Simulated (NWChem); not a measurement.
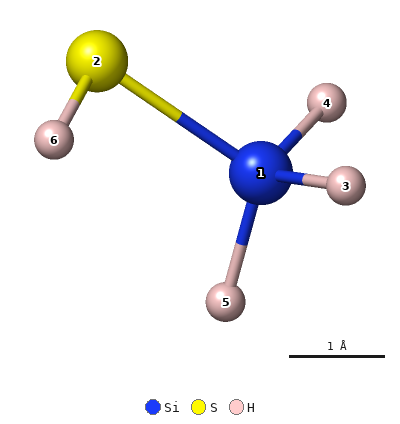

Figure 1. The structure as given in the input (ball-and-stick view, seen at a tilt; atoms are numbered from 1 in the order of the input). Bond lengths as drawn: H–S 1.34 Å, H–Si 1.48 Å and S–Si 2.14 Å.

SiH₄S: excited-state calculation (part 1 of 2)

The run: excited-state calculation of SiH₄S, SMILES [SiH3]S. Method and program: TDA (B97)/6-311+G**, RKS (NWChem 7.3.0).

The geometry comes from this level: PBE0-D4/def2-TZVP.

### The input
```
start struct
title "H4SSi B97"
memory stack 880 mb heap 220 mb global 1100 mb

geometry units angstrom noautosym nocenter noautoz
  Si    -0.169800    -0.263400    -0.436000
  S      0.907300    -0.012600     1.392800
  H     -1.629800    -0.074300    -0.241600
  H      0.108600    -1.658300    -0.852500
  H      0.299800     0.681200    -1.481100
  H      0.526100     1.263300     1.572300
end

basis spherical bse
  * library 6-311+G**
end

basis "cd basis" spherical
  * library "weigend coulomb fitting"
end

dft
  xc becke97
  grid medium
  direct
  mulliken
  noprint "final vectors analysis"
end

tddft
  cis
  nroots 3
  notriplet
end

task tddft
```

Machine: 1 thread of Intel Xeon @ 2.50GHz (Skylake/Cascade Lake), 192 GiB of memory available, shared host.

Launched with:
```bash
nwchem struct.nw > struct.out
```

### Output
```
Northwest Computational Chemistry Package (NWChem) 7.3.0
             --------------------------------------------------------

           Job information
           ---------------

    nwchem branch   = 7.3.0
    use scalapack   = T
    input           = struct.nw
    prefix          = struct.
    data base       = ./struct.db
    status          = startup
    nproc           =        1

           Memory information
           ------------------

    heap     =     28835840 doubles =      220.0 Mbytes
    stack    =    115343357 doubles =      880.0 Mbytes
    global   =    144179200 doubles =     1100.0 Mbytes (distinct from heap & stack)
    total    =    288358397 doubles =     2200.0 Mbytes
    verify   = yes
    hardfail = no

           Directory information
           ---------------------

  0 permanent = .
  0 scratch   = .

                                NWChem Input Module
                                -------------------

                                     H4SSi B97
                                     ---------

 Scaling coordinates for geometry "geometry" by  1.889725989
 (inverse scale =  0.529177249)

                             Geometry "geometry" -> ""
                             -------------------------

 Output coordinates in angstroms (scale by  1.889725989 to convert to a.u.)

  No.       Tag          Charge          X              Y              Z
 ---- ---------------- ---------- -------------- -------------- --------------
    1 Si                  14.0000    -0.16980000    -0.26340000    -0.43600000
    2 S                   16.0000     0.90730000    -0.01260000     1.39280000
    3 H                    1.0000    -1.62980000    -0.07430000    -0.24160000
    4 H                    1.0000     0.10860000    -1.65830000    -0.85250000
    5 H                    1.0000     0.29980000     0.68120000    -1.48110000
    6 H                    1.0000     0.52610000     1.26330000     1.57230000

      Atomic Mass
      -----------

      Si                27.976930
      S                 31.972070
      H                  1.007825

 Effective nuclear repulsion energy (a.u.)      89.2386411235

            Nuclear Dipole moment (a.u.)
            ----------------------------
        X                 Y               Z
 ---------------- ---------------- ----------------
    21.6265911311    -6.9490893778    28.6820720821

            XYZ format geometry
            -------------------
     6
 geometry
 Si                   -0.16980000    -0.26340000    -0.43600000
 S                     0.90730000    -0.01260000     1.39280000
 H                    -1.62980000    -0.07430000    -0.24160000
 H                     0.10860000    -1.65830000    -0.85250000
 H                     0.29980000     0.68120000    -1.48110000
 H                     0.52610000     1.26330000     1.57230000

 ==============================================================================
                                internuclear distances
 ------------------------------------------------------------------------------
       center one      |      center two      | atomic units |  angstroms
 ------------------------------------------------------------------------------
    2 S                |   1 Si               |     4.03869  |     2.13718
    3 H                |   1 Si               |     2.80620  |     1.48497
    4 H                |   1 Si               |     2.80083  |     1.48214
    5 H                |   1 Si               |     2.80612  |     1.48493
    6 H                |   2 S                |     2.53917  |     1.34367
 ------------------------------------------------------------------------------
                         number of included internuclear distances:          5
 ==============================================================================

 ==============================================================================
                                 internuclear angles
 ------------------------------------------------------------------------------
        center 1       |       center 2       |       center 3       |  degrees
 ------------------------------------------------------------------------------
    2 S                |   1 Si               |   3 H                |   111.63
    2 S                |   1 Si               |   4 H                |   104.85
    2 S                |   1 Si               |   5 H                |   111.61
    3 H                |   1 Si               |   4 H                |   109.96
    3 H                |   1 Si               |   5 H                |   108.79
    4 H                |   1 Si               |   5 H                |   109.97
    1 Si               |   2 S                |   6 H                |    94.75
 ------------------------------------------------------------------------------
                            number of included internuclear angles:          7
 ==============================================================================

 Summary of "ao basis" -> "" (spherical)
 ------------------------------------------------------------------------------
       Tag                 Description            Shells   Functions and Types
 ---------------- ------------------------------  ------  ---------------------
 *                         6-311+G**                  on all atoms

 Summary of "cd basis" -> "" (spherical)
 ------------------------------------------------------------------------------
       Tag                 Description            Shells   Functions and Types
 ---------------- ------------------------------  ------  ---------------------
 *                  weigend coulomb fitting           on all atoms

                                 NWChem DFT Module
                                 -----------------

                                     H4SSi B97

                      Basis "ao basis" -> "ao basis" (spherical)
                      -----
  [basis functions not shown]

 Summary of "ao basis" -> "ao basis" (spherical)
 ------------------------------------------------------------------------------
       Tag                 Description            Shells   Functions and Types
 ---------------- ------------------------------  ------  ---------------------
 Si                        6-311+G**                14       30   7s6p1d
 S                         6-311+G**                14       30   7s6p1d
 H                         6-311+G**                 4        6   3s1p

                      Basis "cd basis" -> "cd basis" (spherical)
                      -----
  [basis functions not shown]

 Summary of "cd basis" -> "cd basis" (spherical)
 ------------------------------------------------------------------------------
       Tag                 Description            Shells   Functions and Types
 ---------------- ------------------------------  ------  ---------------------
 Si                 weigend coulomb fitting         17       51   8s4p3d1f1g
 S                  weigend coulomb fitting         17       51   8s4p3d1f1g
 H                  weigend coulomb fitting          5       11   3s1p1d

 Summary of "ao basis" -> "ao basis" (spherical)
 ------------------------------------------------------------------------------
       Tag                 Description            Shells   Functions and Types
 ---------------- ------------------------------  ------  ---------------------
 Si                        6-311+G**                14       30   7s6p1d
 S                         6-311+G**                14       30   7s6p1d
 H                         6-311+G**                 4        6   3s1p

  Caching 1-el integrals

            General Information
            -------------------
          SCF calculation type: DFT
          Wavefunction type:  closed shell.
          No. of atoms     :     6
          No. of electrons :    34
           Alpha electrons :    17
            Beta electrons :    17
          Charge           :     0
          Spin multiplicity:     1
          Use of symmetry is: off; symmetry adaption is: off
          Maximum number of iterations:  50
          This is a Direct SCF calculation.
          AO basis - number of functions:    84
                     number of shells:    44
          A Charge density fitting basis will be used.
          CD basis - number of functions:   146
                     number of shells:    54
          Convergence on energy requested:  1.00D-06
          Convergence on density requested:  1.00D-05
          Convergence on gradient requested:  5.00D-04

              XC Information
              --------------
                    Becke 1997 Method XC Potential
                     Hartree-Fock (Exact) Exchange  0.194
                    Becke 1997 Exchange Functional  1.000
                  Becke 1997 Correlation Potential  1.000

             Grid Information
             ----------------
          Grid used for XC integration:  medium
          Radial quadrature: Mura-Knowles
          Angular quadrature: Lebedev.
          Tag              B.-S. Rad. Rad. Pts. Rad. Cut. Ang. Pts.
          ---              ---------- --------- --------- ---------
          Si                  1.10       88          12.0       590
          S                   1.00       88          12.0       590
          H                   0.35       45          11.0       434
          Grid pruning is: on
          Number of quadrature shells:   356
          Spatial weights used:  Erf1

          Convergence Information
          -----------------------
          Convergence aids based upon iterative change in
          total energy or number of iterations.
          Levelshifting, if invoked, occurs when the
          HOMO/LUMO gap drops below (HL_TOL):  1.00D-02
          DIIS, if invoked, will attempt to extrapolate
          using up to (NFOCK): 10 stored Fock matrices.

                    Damping( 0%)  Levelshifting(0.5)       DIIS
                  --------------- ------------------- ---------------
          dE  on:    start            ASAP                start
          dE off:    2 iters         50 iters            50 iters

      Screening Tolerance Information
      -------------------------------
          Density screening/tol_rho:  1.00D-10
          AO Gaussian exp screening on grid/accAOfunc:  14
          CD Gaussian exp screening on grid/accCDfunc:  20
          XC Gaussian exp screening on grid/accXCfunc:  20
          Schwarz screening/accCoul:  1.00D-08

      Superposition of Atomic Density Guess
      -------------------------------------

 Sum of atomic energies:        -688.31624195
```

The NWChem run behind this (6 atoms in its input) needed 2 min of wall time on one thread of Intel Xeon Platinum 8259CL (Skylake/Cascade Lake). The machine was shared with other jobs.
